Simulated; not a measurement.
# Work function of Cr(110): what the settings cost and change, part 2 of 2

How far do functional and pseudopotentials move the work function of Cr(110), and at what cost?

Plane-wave DFT, PBE, built-in PAW (the session's first sound run).

So far, work function, upper face (eV): step 2 (run, setting PBE, built-in PAW (420 eV)) 4.88; step 4 (PBEsol) 4.98; step 5 (RPBE) 4.74; step 6 (r2SCAN) 4.97; step 7 (PBE JTH) 4.85.

**8. Slab**

This step: plane-wave DFT, PBE, norm-conserving.

input.yaml reads:

```yaml
crystal:
  lattice:
    - [2.0364675298, -1.44, 0.0]
    - [2.0364675298, 1.44, 0.0]
    - [0.0, 0.0, 30.2188051789]
  atoms:
    - { symbol: Cr, position: [0.0, 0.0, 0.2978277912] }
    - { symbol: Cr, position: [0.5, 0.5, 0.3652185275] }
    - { symbol: Cr, position: [0.0, 0.0, 0.4326092637] }
    - { symbol: Cr, position: [0.5, 0.5, 0.5] }
    - { symbol: Cr, position: [0.0, 0.0, 0.5673907363] }
    - { symbol: Cr, position: [0.5, 0.5, 0.6347814725] }
    - { symbol: Cr, position: [0.0, 0.0, 0.7021722088] }
kpoints:
  mp_grid: { grid: [17, 17, 1] }
hamiltonian:
  xc: pbe
  pseudopotentials: { kind: nc }
scf:
  occupations: { method: fermi_dirac, width: 0.1 }
  convergence: { dr2_threshold: 1.0e-09 }
efield:
  axis: 3
  dipole_correction: true
  ramp_position: 0.97
  ramp_width: 0.06
output:
  write_potential: true
  write_density: true
  volumetric_format: npy
```

The run is started by

```bash
$ dft run input.yaml --threads 2 --pin off --max-ram 3072MiB --backend cpu --events-out ev --progress --plain --runs-dir out
```

Numbers of over 12 decimals in the logs are rounded to 6 here.

Output:

```text
[...]
Crystal: 7 atoms, lattice volume = 177.234 Å³
Basis set: ecut = 1278.935154 eV, 18475 PW (Γ)
Bands: 59, of which v1, the nominal top of the filled ones, is band 49 counted from 1 (48 counted from 0)
Symmetry: 4 space group operations
k-points: 81 of 289
[...]
k-point 0: bands = [... 45 lower, 5.5185, 5.5492, 5.6761, 5.9717, 6.0382, 6.6036, 6.7004, 7.1864, ... 16 higher]
  k-point 1: bands = [... 45 lower, 5.4932, 5.6024, 5.7304, 5.8386, 6.1146, 6.4822, 6.6827, 6.8201, ... 16 higher]
  k-point 2: bands = [... 45 lower, 5.4321, 5.4998, 5.7840, 5.8984, 6.0559, 6.2511, 6.3663, 6.9315, ... 16 higher]
  k-point 80: bands = [... 45 lower, 6.6997, 6.9296, 7.0751, 7.0761, 7.2834, 7.3633, 7.4057, 7.8056, ... 16 higher]
[key lines of the parts left out:]
SCF converged after 11 iterations
Free energy (F): -18107.310314 eV
Fermi energy:    6.412630 eV
Dipole field:    D = 0.000000 V/Å  (p = 0.000000 e·Å, saw-weighted, corrected)
Work function:   Φ+ = 4.8877 eV   Φ− = 4.8877 eV
```

Wall time 11 min (2 threads of Arm Neoverse N1, shared host); peak memory 2.6 GiB.

The work function is 4.888 eV, +0.007 eV from the run “PBE, built-in PAW (420 eV)”, at 3.9 times its CPU time.

**9. Slab**

This step: plane-wave DFT, LDA, norm-conserving.

Changes to input.yaml since step 8:

```diff
@@ -16,3 +16,3 @@
 hamiltonian:
-  xc: pbe
+  xc: lda
   pseudopotentials: { kind: nc }
```

Output:

```text
[...]
Crystal: 7 atoms, lattice volume = 177.234 Å³
Basis set: ecut = 1278.935154 eV, 18475 PW (Γ)
Bands: 59, of which v1, the nominal top of the filled ones, is band 49 counted from 1 (48 counted from 0)
Symmetry: 4 space group operations
k-points: 81 of 289
[...]
k-point 0: bands = [... 45 lower, 5.2282, 5.2600, 5.3891, 5.7153, 5.7561, 6.3284, 6.4608, 6.8900, ... 16 higher]
  k-point 1: bands = [... 45 lower, 5.2045, 5.3139, 5.4471, 5.5749, 5.8336, 6.2339, 6.4108, 6.5762, ... 16 higher]
  k-point 2: bands = [... 45 lower, 5.1459, 5.2334, 5.5020, 5.6157, 5.7935, 5.9946, 6.0863, 6.6560, ... 16 higher]
  k-point 80: bands = [... 45 lower, 6.4241, 6.6423, 6.7885, 6.7898, 7.0035, 7.0937, 7.1108, 7.5673, ... 16 higher]
[key lines of the parts left out:]
SCF converged after 11 iterations
Free energy (F): -16937.772087 eV
Fermi energy:    6.134824 eV
Dipole field:    D = 0.000000 V/Å  (p = 0.000000 e·Å, saw-weighted, corrected)
Work function:   Φ+ = 5.1623 eV   Φ− = 5.1623 eV
```

The job ended after 11 min (2 threads; peak memory 2.6 GiB).

The work function is 5.162 eV, +0.282 eV from the run “PBE, built-in PAW (420 eV)”, at 3.9 times its CPU time.

**10. Slab, setting PBE, all layers relaxed**

This step: plane-wave DFT, PBE, built-in PAW.

Changes to input.yaml since step 9:

```diff
@@ -16,4 +16,3 @@
 hamiltonian:
-  xc: lda
-  pseudopotentials: { kind: nc }
+  xc: pbe
 scf:
@@ -26,2 +25,5 @@
   ramp_width: 0.06
+relax:
+  f_tol: 0.01
+  max_steps: 40
 output:
```

Output:

```text
[...]
Crystal: 7 atoms, lattice volume = 177.234 Å³
Basis set: ecut = 420 eV, 3439 PW (Γ), exchange–correlation on 36×36×432 points (8 copies of the dense FFT grid, shifted against one another)
Bands: 59, of which v1, the nominal top of the filled ones, is band 49 counted from 1 (48 counted from 0)
Symmetry: 4 space group operations
k-points: 81 of 289
[...]
atoms:
    - { symbol: Cr, position: [0.0, 0.0, 0.304571] }
    - { symbol: Cr, position: [0.5, 0.5, 0.367381] }
    - { symbol: Cr, position: [0.0, 0.0, 0.434014] }
    - { symbol: Cr, position: [0.5, 0.5, 0.500000] }
    - { symbol: Cr, position: [0.0, 0.0, 0.565986] }
    - { symbol: Cr, position: [0.5, 0.5, 0.632619] }
    - { symbol: Cr, position: [0.0, 0.0, 0.695429] }
[key lines of the parts left out:]
SCF converged after 8 iterations
Free energy (F): -23641.869032 eV
Fermi energy:    6.387437 eV
Dipole field:    D = -0.000000 V/Å  (p = -0.000000 e·Å, saw-weighted, corrected)
Work function:   Φ+ = 4.7486 eV   Φ− = 4.7486 eV
```

Run time: 8.5 min. Hardware: 2 threads; peak memory 0.96 GiB; 17 min of CPU time.

The relaxation took 5 steps and lowered the energy by 0.13 eV; the largest force on the free atoms ends at 9.9e-5 eV/Å.

The work function is 4.749 eV, -0.132 eV from the run “PBE, built-in PAW (420 eV)”, at 3.0 times its CPU time.

**11. The series together**

Times are for 2 threads of Arm Neoverse N1, shared host. The series side by side:

| no. | setting | work function, upper face (eV) | time | memory (GiB) |
| --- | --- | --- | --- | --- |
| 1 | PBE, built-in PAW (420 eV) | 4.880 | 3 min | 1.2 |
| 2 | LDA, built-in PAW (420 eV) | 5.149 | 2.9 min | 1.2 |
| 3 | PBEsol, built-in PAW (420 eV) | 4.984 | 3 min | 1.2 |
| 4 | RPBE, built-in PAW (420 eV) | 4.738 | 2.9 min | 1.2 |
| 5 | r2SCAN, built-in PAW (500 eV) | 4.972 | 5.8 min | 1.7 |
| 6 | PBE, JTH PAW (1230 eV) | 4.854 | 18 min | 2.7 |
| 7 | PBE, norm-conserving (1279 eV) | 4.888 | 11 min | 2.6 |
| 8 | LDA, norm-conserving (1279 eV) | 5.162 | 11 min | 2.6 |
| 9 | PBE, all layers relaxed | 4.749 | 8.5 min | 0.96 |

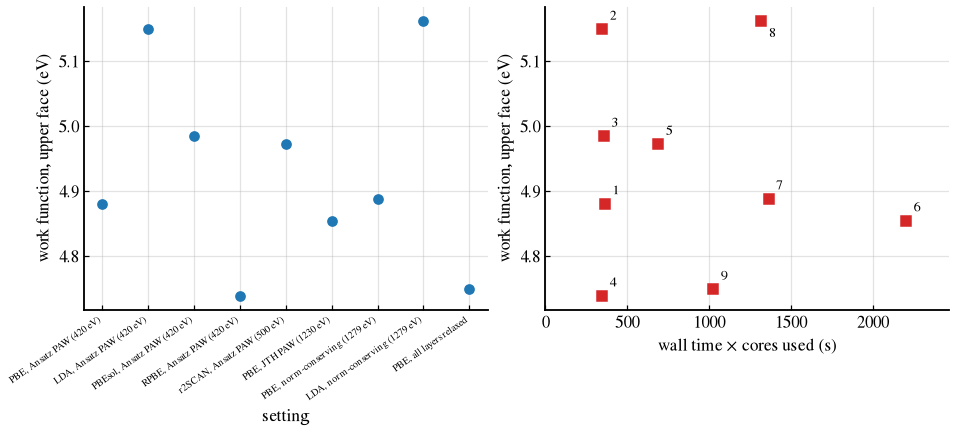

The series as plots; the last panel sets the first result against cost, with the runs numbered as in the table.

**12. Varying the input**

An input spoilt on purpose, to show how the run answers: it repeats the earlier run “PBE, built-in PAW (420 eV)” with efield.ramp_width from 0.06 to 0.9, and scf.max_iter set to 100; its output block differs too.

Changes to input.yaml since step 10:

```diff
@@ -20,2 +20,3 @@
   convergence: { dr2_threshold: 1.0e-09 }
+  max_iter: 100
 efield:
@@ -24,6 +25,3 @@
   ramp_position: 0.97
-  ramp_width: 0.06
-relax:
-  f_tol: 0.01
-  max_steps: 40
+  ramp_width: 0.9
 output:
```

Output:

```text
Engine: dft, aarch64-unknown-linux-gnu
Pseudopotentials: kind: paw
Pseudopotential: Cr, paw, valence charge 14, recommended cutoff 420 eV (normal), Cr.paw
Functional definition: PBE
  parameter kappa = 0.804
  parameter beta = 0.066725
  exchange = pbe_x(kappa = kappa, mu = beta*pi^2/3)
  correlation = pbe_c(beta = beta)
Crystal: 7 atoms, lattice volume = 177.234 Å³
Basis set: ecut = 420 eV, 3439 PW (Γ)
Bands: 59, of which v1, the nominal top of the filled ones, is band 49 counted from 1 (48 counted from 0)
Symmetry: 4 space group operations
k-points: 81 of 289
Non-local potential: Cr, projectors of the file, l = 0: 3, l = 1: 2, l = 2: 3, l = 3: 1
PAW form: soft (Blöchl's): semilocal exchange-correlation on the pseudo side does not see the compensation charge
PAW one-centre angular grid: Cr, 590 points (default); XC on 64 Gauss nodes
Initial density: superposition of atomic densities (neutral atoms: chi_scale 0, normalization atom), corrected by the library's trained network
Initial wavefunctions: pseudopotential atomic-orbital guess
Functional: x = pbe(κ = 0.804, μ = 0.219515), c = pbe(β = 0.066725)
Error: efield: ion 0 (Cr) at fractional coordinate 0.2978 along the field axis lies inside the sawtooth ramp with 2 of the planes that the density is read on at each end, [0.9607, 0.8793] — the ramp must sit in vacuum (an ion there feels the fictitious reversed slope); set or move the ramp (efield.ramp_position / ramp_width) or move the geometry
```

The job ended after 0.56 s (2 threads; peak memory 0.48 GiB).

The program refused the input before any cycle.

The program's message: “Error: efield: ion 0 (Cr) at fractional coordinate 0.2978 along the field axis lies inside the sawtooth ramp with 2 of the planes that the density is read on at each end, [0.9607, 0.8793] — the ramp m …”

The fault put into the input: a ramp so wide that it reaches the atoms.

**13. Outcome**

```json
{
 "work function, PBE, built-in PAW (420 eV)": "4.880 eV",
 "work function, LDA, built-in PAW (420 eV)": "5.149 eV",
 "work function, RPBE, built-in PAW (420 eV)": "4.738 eV",
 "work function, r2SCAN, built-in PAW (500 eV)": "4.972 eV",
 "work function, LDA, norm-conserving (1279 eV)": "5.162 eV",
 "work function, PBE, all layers relaxed": "4.749 eV"
}
```

PBE on the default files gives 4.88 eV, and the settings tried spread the value from 4.74 to 5.16 eV. At one geometry LDA lies 0.27 eV above PBE. The choice of pseudopotentials moves the PBE value by 0.034 eV. Relaxing the layers changes it by -0.132 eV. The ladder's slabs use the tabulated experimental lattice constant (two decimals; a low-temperature value for the alkali metals). The main runs have no spin polarisation; a magnetic state could lie lower and would change these results.

[Logs are printed without paths, hosts, clocks, repeated set-up lines and the standing remarks that a program may print on its own settings, such as how far it seeks lower states.]

[Hosts, paths, dates, database ids (printed as entryN), source tags and the programs' standing remarks are cut or masked in the printed files.]

[Maps of the electrostatic potential energy from the program leave out the sawtooth potential of an applied field or a dipole correction, so their vacuum need not be flat; planar profiles and work functions include it.]
